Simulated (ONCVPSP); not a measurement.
# Ni: pseudopotential generation

- system: nickel (Ni, Z = 28), core [Ar], reference valence 3d8 4s1.75 (an ion of charge +0.25), valence charge 10.
- method: ONCV potential, LDA (Perdew-Wang 92), scalar-relativistic, made with ONCVPSP 4.0.1

**Input file**
```
# ATOM AND REFERENCE CONFIGURATION
# atsym  z   nc   nv     iexc    psfile
  Ni 28.00    5    2  -001012      upf
#
#   n    l    f
    1    0    2.00
    2    0    2.00
    2    1    6.00
    3    0    2.00
    3    1    6.00
    3    2    8.00
    4    0    1.75
#
# PSEUDOPOTENTIAL AND OPTIMIZATION
# lmax
    2
#
#   l,   rc,      ep,       ncon, nbas, qcut
    0    2.40    0.00    4    7    3.40
    1    2.56    0.19    4    8    3.70
    2    1.08    0.00    4    8   12.40
#
# LOCAL POTENTIAL
# lloc, lpopt,  rc(5),   dvloc0
    4    5    0.88    3.00
#
# VANDERBILT-KLEINMAN-BYLANDER PROJECTORs
# l, nproj, debl
    0    2    3.70
    1    3    3.90
    2    3    0.30
#
# MODEL CORE CHARGE
# icmod, fcfact, rcfact
    4    0.25    0.00
#
# LOG DERIVATIVE ANALYSIS
# epsh1, epsh2, depsh
   -2.00    5.00    0.02
#
# OUTPUT GRID
# rlmax, drl
    6.00    0.01
#
# TEST CONFIGURATIONS
# ncnf
    4
# nvcnf
#   n    l    f
    2
    3    2    8.00
    4    0    2.00
#
    2
    3    2    8.00
    4    0    1.00
#
    2
    3    2    8.00
    4    0    0.00
#
    2
    3    2    7.00
    4    0    0.00
#
```

Hardware: 1 CPU thread, shared host.

Command:
```bash
oncvpsp.x < Ni.dat > Ni.out
```

**The program's output (extracts)**
```
ONCVPSP  (Optimized Norm-Conservinng Vanderbilt PSeudopotential)
scalar-relativistic version 4.0.1

#   n    l    f        energy (Ha)
    1    0    2.00    -3.0124388E+02
    2    0    2.00    -3.6085510E+01
    2    1    6.00    -3.1099670E+01
    3    0    2.00    -4.1394871E+00
    3    1    6.00    -2.6975035E+00
    3    2    8.00    -4.1415760E-01
    4    0    1.75    -2.8178374E-01

Reference configufation results
  iterations    31
  all-electron total energy (Ha)   -1.51799796D+03

Begin loop to  construct optimized pseudo wave functions
and semi-local pseudopoentials for all angular momenta

   Wellstate for l =  0  n =  7
     eigenvalue =   3.4182
     asymptotic potential =   3.9182
     half-point radius =  4.2609

Calculating optimized projector #   1

 for l=   0

    Fraction of norm inside rc  0.439471
    Optimizing pswf for qcut=   3.40 a_B^-1,  ecut=   5.79 Ha
    Residual kinetic energy error=  2.47D-04 Ha

    Energy error per electron        Cutoff
         Ha          eV             Ha
         0.01000     0.27211        3.06
         0.00100     0.02721        4.84
         0.00010     0.00272        9.36
         0.00001     0.00027       19.87

Calculating optimized projector #   2

 for l=   0

    Fraction of norm inside rc  0.151824
    Optimizing pswf for qcut=   3.40 a_B^-1,  ecut=   5.79 Ha
    Residual kinetic energy error=  7.41D-02 Ha

    Energy error per electron        Cutoff
         Ha          eV             Ha
         0.01000     0.27211       10.24
         0.00100     0.02721       25.46
         0.00010     0.00272       30.25
         0.00001     0.00027       35.72

WARNING wellstate: moderately localized bound state found for n= 4 l=  1
WARNING scattering state with energy  0.05000000
WARNING will be used for the first projector

   Wellstate for l =  1  n =  5
     eigenvalue =   0.0500
     asymptotic potential =   0.5500
     half-point radius = 18.6737

   Wellstate for l =  1  n =  7
     eigenvalue =   3.9500
     asymptotic potential =   4.4500
     half-point radius =  4.1716

   Wellstate for l =  1  n =  9
     eigenvalue =   7.8500
     asymptotic potential =   8.3500
     half-point radius =  4.2837

Calculating optimized projector #   1

 for l=   1

    Fraction of norm inside rc  0.078039
    Optimizing pswf for qcut=   3.69 a_B^-1,  ecut=   6.82 Ha
    Residual kinetic energy error=  8.50D-06 Ha

    Energy error per electron        Cutoff
         Ha          eV             Ha
         0.01000     0.27211        0.77
         0.00100     0.02721        1.61
         0.00010     0.00272        4.78
         0.00001     0.00027        7.07

Calculating optimized projector #   2

 for l=   1

    Fraction of norm inside rc  0.188897
    Optimizing pswf for qcut=   3.69 a_B^-1,  ecut=   6.82 Ha
    Residual kinetic energy error=  4.83D-02 Ha

    Energy error per electron        Cutoff
         Ha          eV             Ha
         0.01000     0.27211       10.81
         0.00100     0.02721       35.91
         0.00010     0.00272       42.11
         0.00001     0.00027       52.83

Calculating optimized projector #   3

 for l=   1

    Fraction of norm inside rc  0.117843
    Optimizing pswf for qcut=   3.69 a_B^-1,  ecut=   6.82 Ha
    Residual kinetic energy error=  5.80D-01 Ha

    Energy error per electron        Cutoff
         Ha          eV             Ha
         0.01000     0.27211       15.63
         0.00100     0.02721       25.34
         0.00010     0.00272       44.47
         0.00001     0.00027       50.07

WARNING wellstate: negative energy specified for n= 4 l=  2
WARNING scattering state with energy  0.25000000
WARNING will be used for the first projector

   Wellstate for l =  2  n =  4
     eigenvalue =   0.2500
     asymptotic potential =   0.7500
     half-point radius =  6.2927

   Wellstate for l =  2  n =  5
     eigenvalue =   0.5500
     asymptotic potential =   1.0500
     half-point radius =  7.6414

Calculating optimized projector #   1

 for l=   2

    Fraction of norm inside rc  0.655709
    Optimizing pswf for qcut=  12.41 a_B^-1,  ecut=  77.05 Ha
    Residual kinetic energy error=  2.02D-04 Ha

    Energy error per electron        Cutoff
         Ha          eV             Ha
         0.01000     0.27211       59.96
         0.00100     0.02721       69.97
         0.00010     0.00272      101.47
         0.00001     0.00027      207.66

Calculating optimized projector #   2

 for l=   2

    Fraction of norm inside rc  0.041971
    Optimizing pswf for qcut=  12.41 a_B^-1,  ecut=  77.05 Ha
    Residual kinetic energy error=  2.20D-05 Ha

    Energy error per electron        Cutoff
         Ha          eV             Ha
         0.01000     0.27211       46.53
         0.00100     0.02721       60.76
         0.00010     0.00272       71.09
         0.00001     0.00027       84.05

Calculating optimized projector #   3

 for l=   2

    Fraction of norm inside rc  0.033435
    Optimizing pswf for qcut=  12.41 a_B^-1,  ecut=  77.05 Ha
    Residual kinetic energy error=  2.43D-05 Ha

    Energy error per electron        Cutoff
         Ha          eV             Ha
         0.01000     0.27211       46.29
         0.00100     0.02721       60.88
         0.00010     0.00272       71.53
         0.00001     0.00027       83.12

Construct Vanderbilt / Kleinmman-Bylander projectors

B matrix Hermiticity error, ll=   0
   1   2    1.0797E-04

  Orthonormal projector coefficients  1.0060E+01  1.0905E+00

B matrix Hermiticity error, ll=   1
   1   2   -3.6173E-05
   1   3   -6.4596E-05
   2   3   -1.8121E-04

  Orthonormal projector coefficients  8.9985E+00  3.1608E+00  6.8306E-01

B matrix Hermiticity error, ll=   2
   1   2    5.1038E-05
   1   3   -6.8811E-05
   2   3    6.0220E-06

  Orthonormal projector coefficients -1.4038E+02 -1.3409E+01 -4.3522E+00

Model core correction analysis
  based on d2Exc/dn_idn_j

d2excae - all-electron derivatives

   -2.605848D-02   -7.264857D-03
   -7.263227D-03   -3.194404D-02

d2excps - pseudofunction derivatives with no core correction

   -4.723828D-02   -8.410427D-03
   -8.408812D-03   -3.280503D-02

rms 2nd derivative error    1.062956E-02

rmatch, rhocmatch    1.0387    4.9341

Coarse scan for minimum error
  matrix elements: rms 2nd-derivative errors (mHa)
  column index : amplitude prefactor to rhocmatch
  row index : scale prefactor to rmatch

         1.500  2.000  2.500  3.000  3.500  4.000  4.500  5.000  5.500  6.000

  1.0    9.331  8.952  8.594  8.255  7.933  7.626  7.333  7.054  6.786  6.529
  1.1    8.977  8.502  8.056  7.637  7.242  6.868  6.513  6.177  5.856  5.551
  1.2    8.601  8.029  7.498  7.002  6.538  6.102  5.692  5.305  4.939  4.592
  1.3    8.215  7.549  6.937  6.370  5.845  5.356  4.899  4.471  4.068  3.690
  1.4    7.826  7.074  6.390  5.763  5.188  4.656  4.164  3.707  3.281  2.883
  1.5    7.446  6.618  5.875  5.203  4.592  4.035  3.525  3.058  2.631  2.242
  1.6    7.085  6.199  5.415  4.718  4.095  3.540  3.045  2.610  2.234  1.922
  1.7    6.760  5.838  5.041  4.350  3.755  3.248  2.826  2.492  2.248  2.096
  1.8    6.488  5.563  4.793  4.157  3.644  3.247  2.962  2.786  2.707  2.713
  1.9    6.293  5.412  4.720  4.194  3.817  3.575  3.451  3.426  3.478  3.586

Nelder-Mead iteration
 converged in  18 steps
amplitude prefactor, scale prefactor
   14.3124    1.2549

Optimized Teter model core charge

d2excps - pseudofunction derivatives with core correction

   -2.604905D-02   -7.072068D-03
   -7.070339D-03   -3.229324D-02

rms 2nd derivative error    2.215870E-04

Pseudoatom total energy  -38.683861

Diagnostic tests using Vanderbilt-Kleinman-Bylander pseudopotentials
  1 or more projectors used as specified by nproj input data

   l    rcore       rmatch      e in        delta e   norm test  slope test

   0   2.4000811   2.4729527  -0.2817837  -0.0000006   1.0000383   1.0000483
   0   2.4000811   2.4729527   3.4182163   0.0000495   1.0001097   1.0001097

   1   2.5633252   2.6411533   0.0500000   0.0000006   1.0000117   1.0000117
   1   2.5633252   2.6411533   3.9500000   0.0000317   1.0001412   1.0001412
   1   2.5633252   2.6411533   7.8500000   0.0002293   1.0003965   1.0003965

   2   1.0831647   1.1160519  -0.4141576  -0.0000065   1.0001377   1.0001421
   2   1.0831647   1.1160519   0.2500000  -0.0000053   1.0002527   1.0002527
   2   1.0831647   1.1160519   0.5500000  -0.0000063   1.0002755   1.0002755

 Testing for bound ghosts
   n   l    E NL Schr. Eq   E Basis Diag.   E Cutoff

       0                       -0.715195     32.46  WARNING - GHOST(-)
   1   0       -0.281784       -0.279982     32.46

   2   1       -0.103421       -0.093899     59.96

   3   2       -0.414164       -0.401653    377.57

 Testing for highly-localized positive-energy ghosts
       l    <radius>/rc     E Basis Diag.   E Cutoff

       1        0.272493        8.218249     59.96  WARNING - GHOST(+)

       2        0.579749       10.225397    377.57  WARNING - GHOST(+)

Test configuration 0

   n   l     f        eae           eps        diff
   1   0  2.0000 -301.24387542
   2   0  2.0000  -36.08550979
   2   1  6.0000  -31.09966988
   3   0  2.0000   -4.13948714
   3   1  6.0000   -2.69750353
   3   2  8.0000   -0.41415760   -0.41416415   -6.55D-06
   4   0  1.7500   -0.28178374   -0.28178438   -6.40D-07

    Total energies and differences
      AE_ref= -1.51799796D+03  AE_tst= -1.51799796D+03  dif=  0.00D+00
      PS_ref= -3.86838606D+01  PS_tst= -3.86838606D+01  dif=  1.71D-13
      PSP excitation error= -1.71D-13

Test configuration 1

   n   l     f        eae           eps        diff
   1   0  2.0000 -301.16499621
   2   0  2.0000  -36.00806778
   2   1  6.0000  -31.02210308
   3   0  2.0000   -4.06083458
   3   1  6.0000   -2.61874951
   3   2  8.0000   -0.33590010   -0.33623197   -3.32D-04
   4   0  2.0000   -0.21533508   -0.21524831    8.68D-05

    Total energies and differences
      AE_ref= -1.51799796D+03  AE_tst= -1.51806003D+03  dif= -6.21D-02
      PS_ref= -3.86838606D+01  PS_tst= -3.87459273D+01  dif= -6.21D-02
      PSP excitation error= -5.11D-06

Test configuration 2

   n   l     f        eae           eps        diff
   1   0  2.0000 -301.50453291
   2   0  2.0000  -36.34041251
   2   1  6.0000  -31.35507187
   3   0  2.0000   -4.39856387
   3   1  6.0000   -2.95686622
   3   2  8.0000   -0.67117590   -0.66992135    1.25D-03
   4   0  1.0000   -0.49632983   -0.49672002   -3.90D-04

    Total energies and differences
      AE_ref= -1.51799796D+03  AE_tst= -1.51770746D+03  dif=  2.91D-01
      PS_ref= -3.86838606D+01  PS_tst= -3.83931888D+01  dif=  2.91D-01
      PSP excitation error= -1.67D-04

Test configuration 3

   n   l     f        eae           eps        diff
   1   0  2.0000 -301.89807023
   2   0  2.0000  -36.72270517
   2   1  6.0000  -31.73833666
   3   0  2.0000   -4.78763583
   3   1  6.0000   -3.34620687
   3   2  8.0000   -1.05508246   -1.05120535    3.88D-03

    Total energies and differences
      AE_ref= -1.51799796D+03  AE_tst= -1.51705871D+03  dif=  9.39D-01
      PS_ref= -3.86838606D+01  PS_tst= -3.77437209D+01  dif=  9.40D-01
      PSP excitation error= -8.92D-04

Test configuration 4

   n   l     f        eae           eps        diff
   1   0  2.0000 -302.64992471
   2   0  2.0000  -37.49529491
   2   1  6.0000  -32.50886414
   3   0  2.0000   -5.51529643
   3   1  6.0000   -4.06588002
   3   2  7.0000   -1.74158158   -1.75365263   -1.21D-02

    Total energies and differences
      AE_ref= -1.51799796D+03  AE_tst= -1.51566947D+03  dif=  2.33D+00
      PS_ref= -3.86838606D+01  PS_tst= -3.63517355D+01  dif=  2.33D+00
      PSP excitation error= -3.63D-03
```

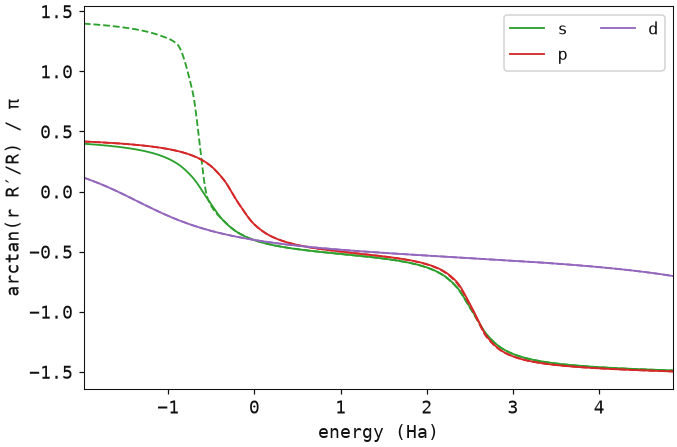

Figure 1. Unwrapped phase arctan(r R′/R) in units of π against energy, all-electron (solid) and pseudo (dashed); the pseudo phase is matched to the all-electron one at the reference energy. Here R(r) is the radial function. A near-vertical step is a level narrower than the spacing of the points behind the curves. Not drawn: f: not judged.

- Ghost states: Going away from the reference energies, the phases part by more than π/2 in: s at about -0.7 Ha (below its reference energy, pseudo phase higher, at the flagged ghost). Such a step is either a state that only one of the two atoms has or an ordinary level shifted in energy. The separate test gives: GHOST(-) flagged for s at -19.5 eV; GHOST(+) flagged for p at 223.6 eV, d at 278.2 eV.
- Range over which the phases agree within 0.05 rad: s: from about -0.7 Ha upwards; p: over the whole range drawn; d: over the whole range drawn.

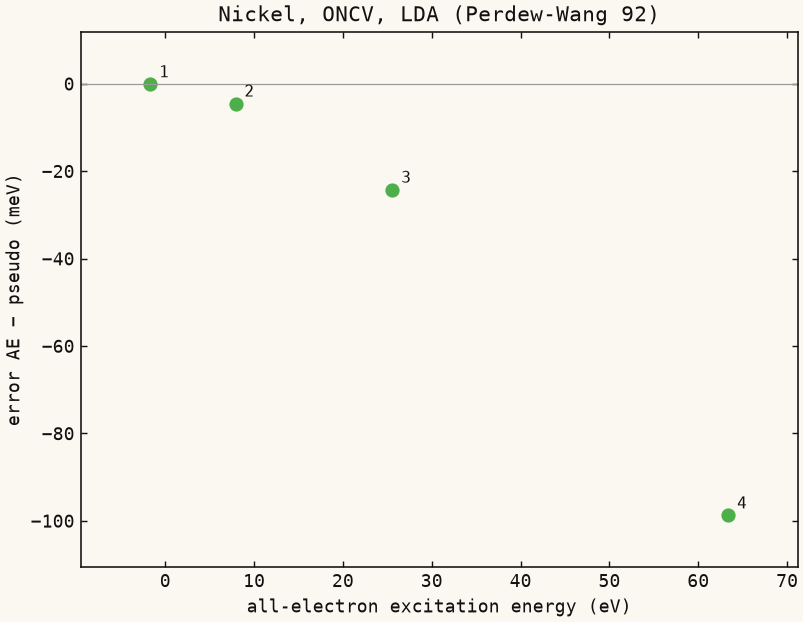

Figure 2. Errors, all-electron minus pseudo, of the energies of valence configurations relative to the unpolarised reference 3d8 4s1.75. Points: 1 = 3d8 4s2; 2 = 3d8 4s1; 3 = 3d8 4s0; 4 = 3d7 4s0.

- Worst configuration: 3d7 4s0 (charge +3): the error is -99 meV on an all-electron energy of +63.36 eV relative to the reference, or 0.16 %. The potential isn't sound: its ghost test gives GHOST(-) flagged for s at -19.5 eV; GHOST(+) flagged for p at 223.6 eV, d at 278.2 eV.

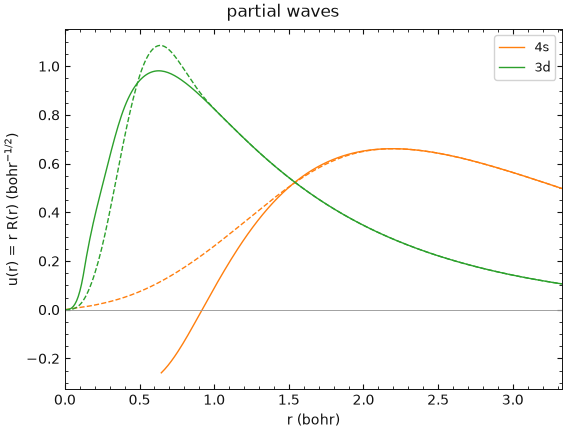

Figure 3. Pseudo-waves (dashed) against the all-electron radial functions (solid). The innermost oscillations of some all-electron curves aren't drawn. Reference configuration 3d8 4s1.75.

- Matching radii: 4s at 2.40 bohr; 3d at 1.08 bohr. The curves merge smoothly, so the plot gives these only roughly.
- Nodes of the pseudo-waves: 4s has no node; 3d has no node.

**Key numbers**

- outcome: generated, with a ghost state
- cutoffs needed: 70 Ha and 101 Ha (the cutoffs at which the residual kinetic energy of the hardest occupied pseudo-wave falls to 1 and 0.1 mHa per electron)
- ghost test: GHOST(-) flagged for s at -19.5 eV; GHOST(+) flagged for p at 223.6 eV, d at 278.2 eV
- largest excitation error: -99 meV (all-electron minus pseudo) for 3d7 4s0, out of 4 test configurations
- rms error of d²Exc/dni dnj: 10.63 mHa without and 0.22 mHa with the model core
- range over which the phases arctan(r R′/R) at the test radius agree within 0.05 rad (a looser test near the poles than one of phase shifts): s: from about -0.7 Ha upwards; p: over the whole range computed; d: over the whole range computed; f: not judged, local potential alone
- wall time: 5 s

**Remarks**

The potential has a bound ghost state, so it can't be used as it stands. Warnings of the program, in the generation or the tests: wellstate: moderately localized bound state found for n= 4 l= 1; wellstate: negative energy specified for n= 4 l= 2.
